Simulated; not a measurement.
Run report: GaF, geometry relaxation

- system: GaF
- method: B3LYP/6-31G*, RKS

The geometry comes from this level: PBE0-D4/def2-TZVP. Figures and captions count atoms from 1; the log counts them from 0 in places.

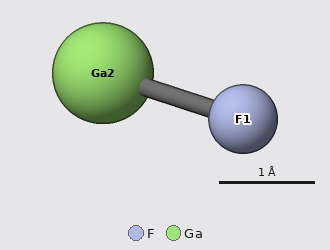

Fig. 1: The structure as given in the input (ball-and-stick view, seen at an oblique angle; atoms are numbered from 1 in the order of the input). Sticks mark near contacts. Bond lengths as drawn: F–Ga 1.79 Å.

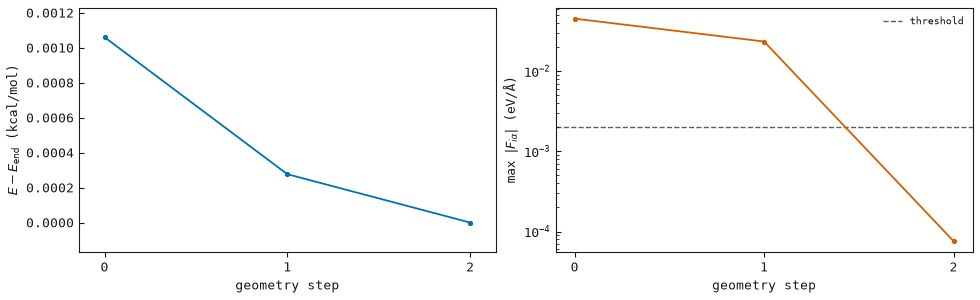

Fig. 2: Progress of the relaxation, step by step (the first geometry is step 0 here and step 1 in the log). The atoms keep their places after the best rigid fit (all moves are under 0.005 Å). The energy falls by next to nothing (0.0 kcal/mol) in 2 geometry steps. The largest force component goes from 0.045 to under 0.0001 eV/Å.

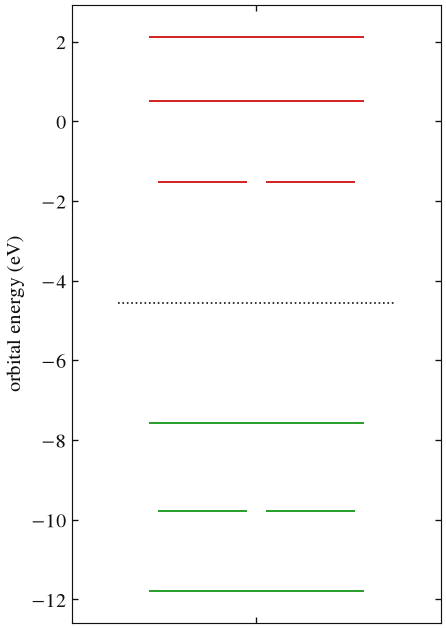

Fig. 3: Orbital energies near the frontier; the dotted line parts filled from empty levels, and levels within 0.02 eV of each other stand side by side. Highest filled −7.57 eV, lowest empty −1.53 eV, 6.04 eV apart.

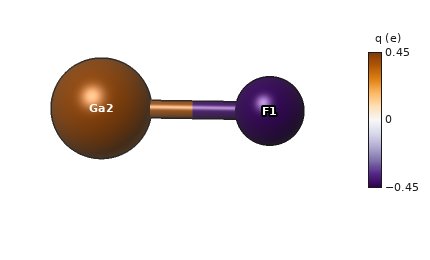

Fig. 4: Mulliken charges, as the colour of each atom (ball-and-stick view, seen on its broad side; atoms are numbered from 1 in the order of the input). By element: F −0.43 and Ga +0.43 e.

These pictures come from the run below.

The input
```yaml
crystal:
  periodic: [false, false, false]
  atoms:
    - {symbol: F, position_ang: [0.000000, -0.000000, 0.006300]}
    - {symbol: Ga, position_ang: [-0.000000, 0.000000, 1.792850]}
basis:
  gaussian: {orbitals: "6-31G*"}
hamiltonian: {xc: {name: B3LYP}}
relax: {f_tol: 0.002}
output: {orbitals: {seedname: orbitals}}
```

Run as:
```bash
dft run input.yaml --threads 1 --pin off --max-ram 3480MiB --events-out events.jsonl --progress --plain --runs-dir runs
```

Log
```
The last accepted step is kept in runs//last_step.txt (removed where the run ends without a failure and the disk answers)
Functional definition: B3LYP
  name "B3LYP"
  parameter a0 = 0.2
  parameter ax = 0.72
  parameter ac = 0.81
  exchange = (1 - a0 - ax)*slater_x + ax*b88_x + a0*exact_x
  correlation = (1 - ac)*vwn_rpa_c + ac*lyp_c
484 factors; integrals over basis functions are off by at most 3.2e-4 eV
mean field evaluation 1: about -55087.4561 eV, gradient 4.1e1 eV
mean field evaluation 2: about -55050.5925 eV, gradient 1.5e2 eV
mean field evaluation 4: about -55090.1708 eV, gradient 5.8e0 eV
mean field evaluation 8: about -55090.2058 eV, gradient 1.4e-2 eV
mean field -55090.20584005 eV, -2024.5277231391 hartree, gradient 1.6e-5 eV, S^2 0.000000; 0 other end points of the search recorded, 0 dependent functions left out
the calculation of the forces begins
reference -55090.20602522 eV, -2024.5277299438 hartree; 20, 20 occupied and 30, 30 virtual orbitals, 484 factors
relax step   1: F+E_penalty+E_count = -55090.20584005 eV  Δ(F+E_penalty+E_count) = +0.000e0 eV  max|allowed force component| = 4.518e-2 eV/Å  Δτ_max = 0.0000 Å  (24 SCF iters, accepted)
these checks for a lower state are left out or cut short: starts, cluster_reference, orbital_swaps, neighbouring_geometries, increment
484 factors; integrals over basis functions are off by at most 3.2e-4 eV
mean field evaluation 16: about -55090.2059 eV, gradient 3.8e-2 eV
mean field -55090.20587389 eV, -2024.5277243828 hartree, gradient 2.9e-5 eV, S^2 0.000000; 0 other end points of the search recorded, 0 dependent functions left out
the calculation of the forces begins
reference -55090.20605906 eV, -2024.5277311876 hartree; 20, 20 occupied and 30, 30 virtual orbitals, 484 factors
relax step   2: F+E_penalty+E_count = -55090.20587389 eV  Δ(F+E_penalty+E_count) = -3.384e-5 eV  max|allowed force component| = 2.341e-2 eV/Å  Δτ_max = 0.0005 Å  (17 SCF iters, accepted)
these checks for a lower state are left out or cut short: starts, cluster_reference, orbital_swaps, neighbouring_geometries, increment
484 factors; integrals over basis functions are off by at most 3.3e-4 eV
mean field -55090.20588626 eV, -2024.5277248372 hartree, gradient 3.2e-5 eV, S^2 0.000000; 0 other end points of the search recorded, 0 dependent functions left out
the calculation of the forces begins
reference -55090.20607142 eV, -2024.5277316420 hartree; 20, 20 occupied and 30, 30 virtual orbitals, 484 factors
relax step   3: F+E_penalty+E_count = -55090.20588626 eV  Δ(F+E_penalty+E_count) = -1.236e-5 eV  max|allowed force component| = 7.612e-5 eV/Å  Δτ_max = 0.0005 Å  (17 SCF iters, accepted)
484 factors; integrals over basis functions are off by at most 3.3e-4 eV
mean field evaluation 32: about -55090.2057 eV, gradient 1.0e-1 eV
mean field -55090.20588626 eV, -2024.5277248372 hartree, gradient 3.2e-5 eV, S^2 0.000000; 1 other end points of the search recorded, 0 dependent functions left out
the calculation of the forces begins
reference -55090.20607142 eV, -2024.5277316420 hartree; 20, 20 occupied and 30, 30 virtual orbitals, 484 factors
Total energy: -55090.20607142 eV, -2024.5277316420 hartree
Atom 0 at    -0.000000     0.000000     0.007323 Å, force    -0.000000     0.000000    -0.000076 eV/Å
Atom 1 at     0.000000    -0.000000     1.791827 Å, force    -0.000000    -0.000000     0.000076 eV/Å
Dipole moment:    -0.000000     0.000000     0.378194 e Å
```

Trajectory as extended XYZ (Å, eV, eV/Å), 3 frames, from step=1 to step=3
```
2
Properties=species:S:1:pos:R:3:forces:R:3 step=1 energy=-55090.20584
F     0.0000    0.0000    0.0063    0.0000   0.0000   0.0452
Ga    0.0000    0.0000    1.7929    0.0000   0.0000  -0.0452
2
Properties=species:S:1:pos:R:3:forces:R:3 step=2 energy=-55090.20587
F     0.0000    0.0000    0.0068    0.0000   0.0000   0.0234
Ga    0.0000    0.0000    1.7924    0.0000   0.0000  -0.0234
2
Properties=species:S:1:pos:R:3:forces:R:3 step=3 energy=-55090.20589
F     0.0000    0.0000    0.0073    0.0000   0.0000  -0.0001
Ga    0.0000    0.0000    1.7918    0.0000   0.0000   0.0001
```

Results in brief

| quantity | value |
| --- | --- |
| outcome | converged |
| total energy | −2024.527732 hartree |
| basis functions | 50 |
| largest force | 0.000 eV/Å |
| SCF solution under orbital rotations | stable |
| HOMO | −7.57 eV |
| LUMO | −1.53 eV |
| dipole moment | 1.82 D |
| hardware | 1 thread of Arm Neoverse V1, 24 GiB of memory available, shared host |
| wall time | 4.5 s |
| peak memory | 0.092 GiB |
